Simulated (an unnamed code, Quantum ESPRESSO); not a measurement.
# V(110), 5 layers: vacuum level and surface dipole, part 2 of 5

Aim: the work function of each face of V(110), 5 layers, and how it moves with functional, pseudopotentials and boundary condition.

Quantum ESPRESSO 7.5; plane-wave DFT, PBE, GBRV ultrasoft pseudopotentials; cross-check by the unnamed code with PAW datasets.

So far. Step 2 (Relaxation with pw.x): The relaxation lowers the energy by 25 meV an atom. On the free atoms the largest force ends at 0.000 eV/Å.

### Step 3. SCF with pw.x

The work function is the vacuum level less the Fermi level, so the run needs a vacuum wide enough for a flat potential.

File scf.in:

```
&control
  prefix = 'scf'
  outdir = './out'
  pseudo_dir = './pseudo'
  calculation = 'scf'
  tprnfor = .true.
/
&system
  ibrav = 0
  nat = 5
  ntyp = 1
  ecutwfc = 40
  ecutrho = 200
  occupations = 'smearing'
  smearing = 'mv'
  degauss = 0.02
/
&electrons
  conv_thr = 1e-07
  mixing_beta = 0.4
  electron_maxstep = 120
  mixing_mode = 'local-TF'
/
ATOMIC_SPECIES
  V   50.9415  v_pbe_v1.4.uspp.F.UPF
CELL_PARAMETERS angstrom
  2.13546247918337 -1.51000000000000 0.00000000000000
  2.13546247918337 1.51000000000000 0.00000000000000
  0.00000000000000 0.00000000000000 24.54184991673349
ATOMIC_POSITIONS crystal
  V   0.000000000000 0.000000000000 0.334590745500
  V   0.500000000000 0.500000000000 0.414686795400
  V   0.000000000000 0.000000000000 0.500000000000
  V   0.500000000000 0.500000000000 0.585313204600
  V   0.000000000000 0.000000000000 0.665409254500
K_POINTS automatic
  12 12 1 0 0 0
```

Command:

```console
> OMP_NUM_THREADS=1 mpirun -n 4 pw.x -nk 4 -in scf.in > scf.out
```

The log of the run:

```text
[banner, memory and clock lines left out]
Program PWSCF v.7.5 starts
[citation notice left out]

[...]
Message from routine setup:
[...]
bravais-lattice index     =            0
     lattice parameter (alat)  =       4.9424  a.u.
     unit-cell volume          =    1068.0775 (a.u.)^3
     number of atoms/cell      =            5
     number of atomic types    =            1
     number of electrons       =        65.00
     number of Kohn-Sham states=           40
     kinetic-energy cutoff     =      40.0000  Ry
     charge density cutoff     =     200.0000  Ry
     scf convergence threshold =      1.0E-07
     mixing beta               =       0.4000
     number of iterations used =            8  local-TF  mixing
     Exchange-correlation=  SLA  PW   PBX  PBC
                           (   1   4   3   4   0   0   0)

[...]
PseudoPot. # 1 for V  read from file:
     ./pseudo/v_pbe_v1.4.uspp.F.UPF
     Pseudo is Ultrasoft + core correction, Zval = 13.0
     Generated by new atomic code, or converted to UPF format
     Using radial grid of  853 points,  6 beta functions with:
                l(1) =   0
                l(2) =   0
                l(3) =   1
                l(4) =   1
                l(5) =   2
                l(6) =   2
     Q(r) pseudized with  8 coefficients,  rinner =    1.100   1.100   1.100
                                                       1.100   1.100

     atomic species   valence    mass     pseudopotential
     V                13.00    50.94150     V ( 1.00)

      8 Sym. Ops., with inversion, found

[...]
number of k points=    43  Marzari-Vanderbilt smearing, width (Ry)=  0.0200
[...]
Dense  grid:    50951 G-vectors     FFT dimensions: (  24,  24, 216)

     Smooth grid:    36277 G-vectors     FFT dimensions: (  20,  20, 192)

     Check: negative core charge=   -0.000004

     Initial potential from superposition of free atoms

     starting charge      64.9939, renormalised to      65.0000

     negative rho (up, down):  6.210E-03 0.000E+00
     Starting wfcs are   50 randomized atomic wfcs

     Self-consistent Calculation

     iteration #  1     ecut=    40.00 Ry     beta= 0.40
     Davidson diagonalization with overlap
     ethr =  1.00E-02,  avg # of iterations =  2.7

     negative rho (up, down):  6.870E-03 0.000E+00

     total energy              =    -725.19367485 Ry
     estimated scf accuracy    <       8.66707361 Ry

     iteration #  2     ecut=    40.00 Ry     beta= 0.40
[...]
negative rho (up, down):  7.643E-03 0.000E+00

[...]
total energy              =    -725.26564802 Ry
     estimated scf accuracy    <       0.73321517 Ry

     iteration #  3     ecut=    40.00 Ry     beta= 0.40
[...]
negative rho (up, down):  9.762E-03 0.000E+00

[...]
total energy              =    -725.14393018 Ry
     estimated scf accuracy    <       1.16553934 Ry

     iteration #  4     ecut=    40.00 Ry     beta= 0.40
[...]
negative rho (up, down):  9.155E-03 0.000E+00

[...]
total energy              =    -725.23767794 Ry
     estimated scf accuracy    <       0.42789665 Ry

     iteration #  5     ecut=    40.00 Ry     beta= 0.40
[...]
negative rho (up, down):  7.438E-03 0.000E+00

[...]
total energy              =    -725.23059584 Ry
     estimated scf accuracy    <       0.05566418 Ry

     iteration #  6     ecut=    40.00 Ry     beta= 0.40
[...]
negative rho (up, down):  7.765E-03 0.000E+00

[...]
total energy              =    -725.24572968 Ry
     estimated scf accuracy    <       0.73794190 Ry

[...]
iteration # 16     ecut=    40.00 Ry     beta= 0.40
[...]
negative rho (up, down):  9.103E-03 0.000E+00

[...]
total energy              =    -725.22862308 Ry
     estimated scf accuracy    <       0.00001632 Ry

     iteration # 17     ecut=    40.00 Ry     beta= 0.40
[...]
c_bands:  1 eigenvalues not converged
[...]
negative rho (up, down):  8.762E-03 0.000E+00

[...]
total energy              =    -725.22862605 Ry
     estimated scf accuracy    <       0.00000186 Ry

     iteration # 18     ecut=    40.00 Ry     beta= 0.40
[...]
negative rho (up, down):  8.737E-03 0.000E+00

[...]
total energy              =    -725.22862689 Ry
     estimated scf accuracy    <       0.00000037 Ry

     iteration # 19     ecut=    40.00 Ry     beta= 0.40
[...]
negative rho (up, down):  8.740E-03 0.000E+00

[...]
End of self-consistent calculation

          k = 0.0000 0.0000 0.0000 (  4497 PWs)   bands (ev):

   -59.3160 -59.3118 -59.1728 -59.0762 -59.0279 -33.4811 -33.3922 -33.0972
   -32.9077 -32.8957 -32.7487 -32.7358 -32.7059 -32.7059 -32.5936 -32.5766
   -32.5764 -32.5642 -32.5416 -32.5295  -1.8140  -1.0241   0.1382   0.9589
     1.2388   3.2993   3.4701   4.0299   4.1521   4.2036   4.5776   4.8122
     4.8634   4.8937   4.9128   5.2927   5.4787   6.1734   6.4263   6.4682

          k = 0.0510 0.0722 0.0000 (  4503 PWs)   bands (ev):

   -59.3077 -59.3039 -59.1657 -59.0719 -59.0251 -33.4647 -33.3857 -33.1152
   -32.9408 -32.9058 -32.7988 -32.7290 -32.7267 -32.7010 -32.6286 -32.6011
   -32.5914 -32.5662 -32.5520 -32.5386  -1.6108  -0.8298   0.3229   1.1410
     1.4078   3.3205   3.4782   4.0248   4.0805   4.1481   4.5628   4.6700
     4.7645   4.9754   4.9786   5.2004   5.4942   5.7000   6.3770   6.3811

[...]
the Fermi energy is     4.5189 ev

!    total energy              =    -725.22862690 Ry
     estimated scf accuracy    <       0.00000007 Ry
     smearing contrib. (-TS)   =       0.00286818 Ry
     internal energy E=F+TS    =    -725.23149508 Ry

     The total energy is F=E-TS. E is the sum of the following terms:
     one-electron contribution =   -6414.66360852 Ry
     hartree contribution      =    3209.19452160 Ry
     xc contribution           =     -98.11716849 Ry
     ewald contribution        =    2578.35476034 Ry

     convergence has been achieved in  19 iterations

     negative rho (up, down):  8.740E-03 0.000E+00

     Forces acting on atoms (cartesian axes, Ry/au):

     atom    1 type  1   force =     0.00000000    0.00000000    0.00000654
     atom    2 type  1   force =     0.00000000    0.00000000   -0.00003706
     atom    3 type  1   force =     0.00000000    0.00000000    0.00000000
     atom    4 type  1   force =     0.00000000    0.00000000    0.00003706
     atom    5 type  1   force =     0.00000000    0.00000000   -0.00000654

     Total force =     0.000053     Total SCF correction =     0.000793
     SCF correction compared to forces is large: reduce conv_thr to get better values

[...]
```

The run needed 19 iterations to bring the estimated error under 1e-07 Ry.

### Step 4. Electrostatic potential

The vacuum level is read from the electrostatic potential (plot_num = 11), averaged over planes.

File pot.in:

```
&inputpp
  prefix = 'scf'
  outdir = './out'
  filplot = 'pot.dat'
  plot_num = 11
/
```

Command:

```console
> OMP_NUM_THREADS=1 mpirun -n 4 pp.x -in pot.in > pot.out
```

The log of the run:

```text
[banner, memory and clock lines left out]
Program POST-PROC v.7.5 starts

          URL

     ./out/scf.save/

     IMPORTANT: XC functional enforced from input :
     Exchange-correlation= PBE
                           (   1   4   3   4   0   0   0)
     Any further DFT definition will be discarded
     Please, verify this is what you really want

     Check: negative core charge=   -0.000004

     negative rho (up, down):  8.740E-03 0.000E+00

     Calling punch_plot, plot_num =  11
     Writing data to file  pot.dat
     Message from routine chdens:
     namelist plot not found or invalid, exiting
```

Numbers from this step:

| Property | Result |
| --- | --- |
| work function of the upper face | 4.736 eV |
| slope of the potential above | 5.75e-4 eV/Å |
| upper vacuum line continued to the top atoms, over the Fermi level | 4.733 eV |
| work function of the lower face | 4.736 eV |
| slope of the potential below | -4.00e-4 eV/Å |
| lower vacuum line continued to the bottom atoms, over the Fermi level | 4.734 eV |

The potential energy, planar mean oscillates, so the rows of the table below give means over windows of 2.05 Å about each position, cut where the curve ends. Its maxima inside the range that stand out by 2 % of the span (Å: eV): 9.2: -2.50, 11.2: -1.38, 13.3: -1.38, 15.3: -2.50. Its minima: 8.2: -20.9, 10.2: -20.5, 12.3: -20.6, 14.3: -20.5, 16.4: -20.9.

Electrostatic potential energy of an electron; zero at the Fermi level. Potential energy, planar mean against z; means over each step:

| z (Å) | potential energy, planar mean (eV) |
| --- | --- |
| 1.02 | 4.74 |
| 3.07 | 4.74 |
| 5.12 | 4.63 |
| 7.17 | -3.80 |
| 9.22 | -11.5 |
| 11.28 | -10.0 |
| 13.32 | -10.0 |
| 15.37 | -11.5 |
| 17.42 | -3.10 |
| 19.47 | 4.64 |
| 21.52 | 4.74 |
| 23.57 | 4.74 |

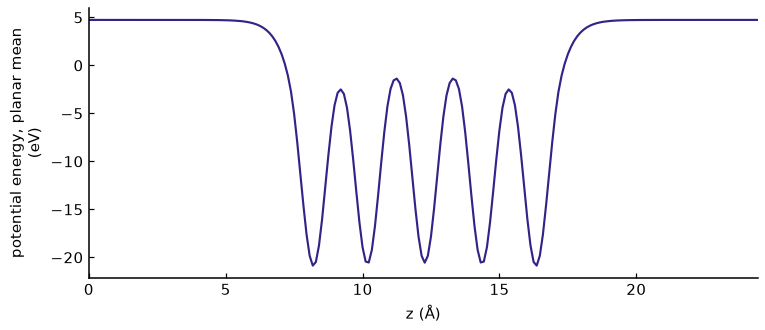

Potential energy, planar mean against z.

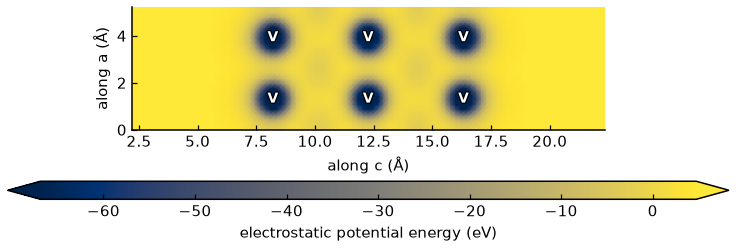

Electrostatic potential energy in the ca plane at fractional y = 0.000, with atoms of V within 0.2 Å of it. With pseudopotentials it is smooth inside the atoms' cores, unlike the true potential. The map starts off the cell's origin, so that atoms lie inside it. The far vacuum is left out of the map.

The vacuum is flat to 0.6 meV/Å, so its level is well defined. Inside the slab the curve depends on the local part of the pseudopotentials; only the vacuum level has a meaning of its own.

### Step 5. Macroscopic average

average.x takes the planar mean and smooths it over a window of one repeat.

File avg.in:

```
1
pot.dat
1.0
460
3
4.0354392351
```

Command:

```console
> OMP_NUM_THREADS=1 average.x < avg.in > avg.out
```

The log of the run:

```text
[banner, memory and clock lines left out]
Program AVERAGE v.7.5 starts

          URL

     Reading header from file  pot.dat
     Reading data from file  pot.dat
     Output written to file avg.dat

[...]
```

Read from the output:

* average.x's running mean inside the slab, on the run's own zero: -5.723 eV
* mean potential by an exact Fourier window inside the slab, on the run's own zero: -5.714 eV

The potential energy (planar mean) oscillates, so the rows of the table below give means over windows of 2.03 Å about each position, cut where the curve ends. Its maxima inside the range that stand out by 2 % of the span (Å: eV): 9.2: -2.54, 11.3: -1.39, 13.3: -1.37, 15.4: -2.51. Its minima: 8.2: -20.9, 10.2: -20.7, 12.3: -20.6, 14.4: -20.7, 16.3: -20.9.

Electrostatic potential energy of an electron; zero at the Fermi level; window 2.1355 Å. The potential energy by z; means over each step:

| z (Å) | planar mean (eV) | running mean (eV) |
| --- | --- | --- |
| 1.01 | 4.74 | 4.74 |
| 3.04 | 4.74 | 4.73 |
| 5.08 | 4.65 | 4.52 |
| 7.11 | -2.90 | -3.23 |
| 9.14 | -11.4 | -11.1 |
| 11.17 | -9.91 | -10.2 |
| 13.20 | -9.92 | -10.2 |
| 15.23 | -11.4 | -11.1 |
| 17.26 | -5.13 | -4.48 |
| 19.29 | 4.60 | 4.42 |
| 21.32 | 4.73 | 4.73 |
| 23.35 | 4.74 | 4.74 |

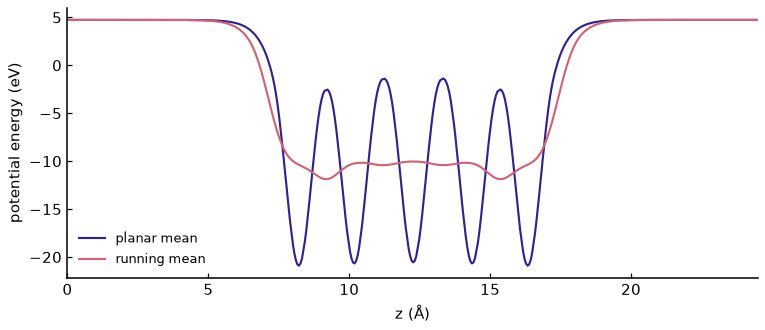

Potential energy against z.

Where the running mean is not flat inside, average.x's window, rounded to the grid, doesn't match the spacings there.

### Step 6. Density by pp.x

plot_num = 0 writes the valence density.

File rho.in:

```
&inputpp
  prefix = 'scf'
  outdir = './out'
  filplot = 'rho.dat'
  plot_num = 0
/
```

Command:

```console
> OMP_NUM_THREADS=1 mpirun -n 4 pp.x -in rho.in > rho.out
```

The log of the run:

```text
[banner, memory and clock lines left out]
Program POST-PROC v.7.5 starts

          URL

     ./out/scf.save/

     IMPORTANT: XC functional enforced from input :
     Exchange-correlation= PBE
                           (   1   4   3   4   0   0   0)
     Any further DFT definition will be discarded
     Please, verify this is what you really want

     Check: negative core charge=   -0.000004

     negative rho (up, down):  8.740E-03 0.000E+00

     Calling punch_plot, plot_num =   0
     Writing data to file  rho.dat
     Message from routine chdens:
     namelist plot not found or invalid, exiting
```

Numbers from this step:

- electrons by integration: 65.00 e

The valence density, planar mean oscillates, so the rows of the table below give means over windows of 1.99 Å about each position, cut where the curve ends. Its maxima inside the range that stand out by 2 % of the span (Å: e/Å³): 8.3: 1.90, 10.1: 1.89, 12.3: 1.90, 14.4: 1.89, 16.2: 1.90. Its minima: 9.2: 0.325, 11.2: 0.277, 13.3: 0.277, 15.3: 0.325.

Mean over planes. Table of valence density, planar mean by z; means over each step:

| z (Å) | valence density, planar mean (e/Å³) |
| --- | --- |
| 2.98 | 2.0e-5 |
| 4.97 | 0.00210 |
| 6.96 | 0.269 |
| 8.95 | 1.04 |
| 10.94 | 0.929 |
| 12.93 | 0.951 |
| 14.92 | 1.02 |
| 16.91 | 0.844 |
| 18.90 | 0.00902 |
| 20.89 | 9.6e-5 |

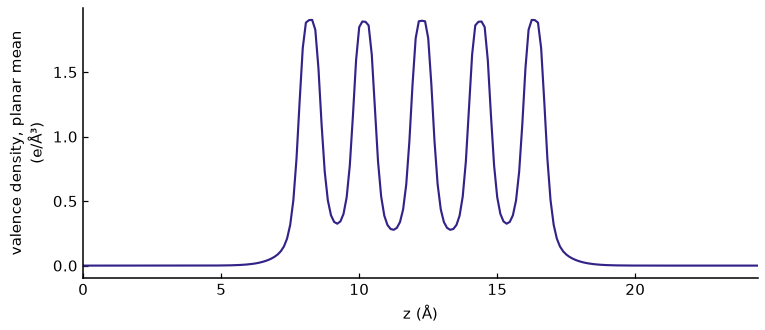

Valence density, planar mean against z.

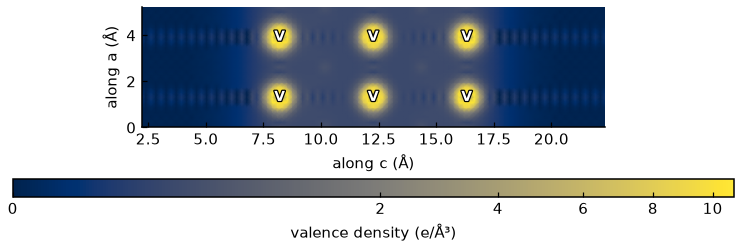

Valence density in the ca plane at fractional y = 0.000, with atoms of V within 0.2 Å of it. It is the smooth field of the valence electrons, not physical close to the nuclei. The map starts off the cell's origin, so that atoms lie inside it. The colour scale is stretched toward low values. The far vacuum is left out of the map.

The density integrates to 65.000 electrons, as the 65 of the input ask.

### Step 7. Projections on atomic orbitals

projwfc.x splits the states by atom and orbital; the spilling says how much the atomic basis misses.

File pdos.in:

```
&projwfc
  prefix = 'scf'
  outdir = './out'
  filpdos = 'pdos'
  Emin = -3.481
  Emax = 8.519
  DeltaE = 0.1
  ngauss = 0
  degauss = 0.01
/
```

Command:

```console
> OMP_NUM_THREADS=1 mpirun -n 4 projwfc.x -in pdos.in > pdos.out
```

The log of the run:

```text
[banner, memory and clock lines left out]
Program PROJWFC v.7.5 starts

          URL

     ./out/scf.save/

     IMPORTANT: XC functional enforced from input :
     Exchange-correlation= PBE
                           (   1   4   3   4   0   0   0)
     Any further DFT definition will be discarded
     Please, verify this is what you really want

     Check: negative core charge=   -0.000004

     negative rho (up, down):  8.740E-03 0.000E+00

     Gaussian broadening (read from input): ngauss,degauss=   0    0.010000

     Calling projwave ....
     one sub-group per band group will be used

     linear algebra parallelized on   4 procs

  Problem Sizes
  natomwfc =           50
  nx       =           25
  nbnd     =           40
  nkstot   =           43
  npwx     =         1209
  nkb      =           90

     Atomic states used for projection
     (read from pseudopotential files):

     state #   1: atom   1 (V  ), wfc  1 (l=0 m= 1)
     state #   2: atom   1 (V  ), wfc  2 (l=1 m= 1)
     state #   3: atom   1 (V  ), wfc  2 (l=1 m= 2)
     state #   4: atom   1 (V  ), wfc  2 (l=1 m= 3)
     state #   5: atom   1 (V  ), wfc  3 (l=0 m= 1)
     state #   6: atom   1 (V  ), wfc  4 (l=2 m= 1)
     state #   7: atom   1 (V  ), wfc  4 (l=2 m= 2)
     state #   8: atom   1 (V  ), wfc  4 (l=2 m= 3)
     state #   9: atom   1 (V  ), wfc  4 (l=2 m= 4)
     state #  10: atom   1 (V  ), wfc  4 (l=2 m= 5)
     state #  11: atom   2 (V  ), wfc  1 (l=0 m= 1)
     state #  12: atom   2 (V  ), wfc  2 (l=1 m= 1)
     state #  13: atom   2 (V  ), wfc  2 (l=1 m= 2)
     state #  14: atom   2 (V  ), wfc  2 (l=1 m= 3)
     state #  15: atom   2 (V  ), wfc  3 (l=0 m= 1)
     state #  16: atom   2 (V  ), wfc  4 (l=2 m= 1)
     state #  17: atom   2 (V  ), wfc  4 (l=2 m= 2)
     state #  18: atom   2 (V  ), wfc  4 (l=2 m= 3)
     state #  19: atom   2 (V  ), wfc  4 (l=2 m= 4)
     state #  20: atom   2 (V  ), wfc  4 (l=2 m= 5)
     state #  21: atom   3 (V  ), wfc  1 (l=0 m= 1)
     state #  22: atom   3 (V  ), wfc  2 (l=1 m= 1)
     state #  23: atom   3 (V  ), wfc  2 (l=1 m= 2)
     state #  24: atom   3 (V  ), wfc  2 (l=1 m= 3)
     state #  25: atom   3 (V  ), wfc  3 (l=0 m= 1)
     state #  26: atom   3 (V  ), wfc  4 (l=2 m= 1)
     state #  27: atom   3 (V  ), wfc  4 (l=2 m= 2)
     state #  28: atom   3 (V  ), wfc  4 (l=2 m= 3)
     state #  29: atom   3 (V  ), wfc  4 (l=2 m= 4)
     state #  30: atom   3 (V  ), wfc  4 (l=2 m= 5)
     state #  31: atom   4 (V  ), wfc  1 (l=0 m= 1)
     state #  32: atom   4 (V  ), wfc  2 (l=1 m= 1)
     state #  33: atom   4 (V  ), wfc  2 (l=1 m= 2)
     state #  34: atom   4 (V  ), wfc  2 (l=1 m= 3)
     state #  35: atom   4 (V  ), wfc  3 (l=0 m= 1)
     state #  36: atom   4 (V  ), wfc  4 (l=2 m= 1)
     state #  37: atom   4 (V  ), wfc  4 (l=2 m= 2)
     state #  38: atom   4 (V  ), wfc  4 (l=2 m= 3)
     state #  39: atom   4 (V  ), wfc  4 (l=2 m= 4)
     state #  40: atom   4 (V  ), wfc  4 (l=2 m= 5)
     state #  41: atom   5 (V  ), wfc  1 (l=0 m= 1)
     state #  42: atom   5 (V  ), wfc  2 (l=1 m= 1)
     state #  43: atom   5 (V  ), wfc  2 (l=1 m= 2)
     state #  44: atom   5 (V  ), wfc  2 (l=1 m= 3)
     state #  45: atom   5 (V  ), wfc  3 (l=0 m= 1)
     state #  46: atom   5 (V  ), wfc  4 (l=2 m= 1)
     state #  47: atom   5 (V  ), wfc  4 (l=2 m= 2)
     state #  48: atom   5 (V  ), wfc  4 (l=2 m= 3)
     state #  49: atom   5 (V  ), wfc  4 (l=2 m= 4)
     state #  50: atom   5 (V  ), wfc  4 (l=2 m= 5)

[... projections of each state ...]
Lowdin Charges:

     Atom #   1: total charge =  12.9027, s =  2.8554,
     Atom #   1: total charge =  12.9027, p =  5.9893, pz=  1.9967, px=  1.9957, py=  1.9970,
     Atom #   1: total charge =  12.9027, d =  4.0580, dz2=  0.7773, dxz=  0.7367, dyz=  0.8792, dx2-y2=  0.7952, dxy=  0.8696,
     Atom #   2: total charge =  12.8690, s =  2.8184,
     Atom #   2: total charge =  12.8690, p =  5.9912, pz=  1.9965, px=  1.9977, py=  1.9969,
     Atom #   2: total charge =  12.8690, d =  4.0595, dz2=  0.8068, dxz=  0.7287, dyz=  0.9419, dx2-y2=  0.7545, dxy=  0.8276,
     Atom #   3: total charge =  12.8477, s =  2.8182,
     Atom #   3: total charge =  12.8477, p =  5.9922, pz=  1.9971, px=  1.9977, py=  1.9974,
     Atom #   3: total charge =  12.8477, d =  4.0373, dz2=  0.8201, dxz=  0.7346, dyz=  0.8507, dx2-y2=  0.7782, dxy=  0.8537,
     Atom #   4: total charge =  12.8690, s =  2.8184,
     Atom #   4: total charge =  12.8690, p =  5.9912, pz=  1.9965, px=  1.9977, py=  1.9969,
     Atom #   4: total charge =  12.8690, d =  4.0595, dz2=  0.8068, dxz=  0.7287, dyz=  0.9419, dx2-y2=  0.7545, dxy=  0.8276,
     Atom #   5: total charge =  12.9027, s =  2.8554,
     Atom #   5: total charge =  12.9027, p =  5.9893, pz=  1.9967, px=  1.9957, py=  1.9970,
     Atom #   5: total charge =  12.9027, d =  4.0580, dz2=  0.7773, dxz=  0.7367, dyz=  0.8792, dx2-y2=  0.7952, dxy=  0.8696,
     Spilling Parameter:   0.0094
```

Numbers from this step:

```
spilling of the projection : 0.0094
```

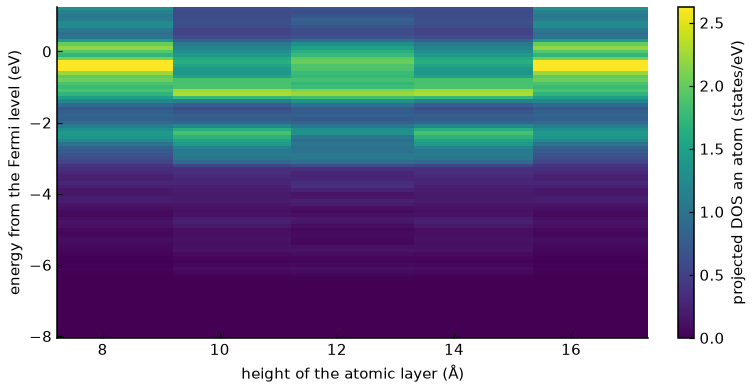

Projected DOS an atom over height of the atomic layer and energy from the Fermi level. Columns are the atomic layers from the bottom up.

The atomic orbitals miss 0.9 % of the occupied states; for empty states the projections can miss much more.

(Part 2 of 5 ends here.)

[Logs are printed without paths, hosts, clocks, repeated set-up lines and the standing remarks that a program may print on its own settings, such as how far it seeks lower states.]

[Hosts, paths, dates, database ids (printed as entryN), source tags and the programs' standing remarks are cut or masked in the printed files.]

[Maps of the electrostatic potential energy from the unnamed code leave out the sawtooth potential of an applied field or a dipole correction, so their vacuum need not be flat; planar profiles and work functions include it.]
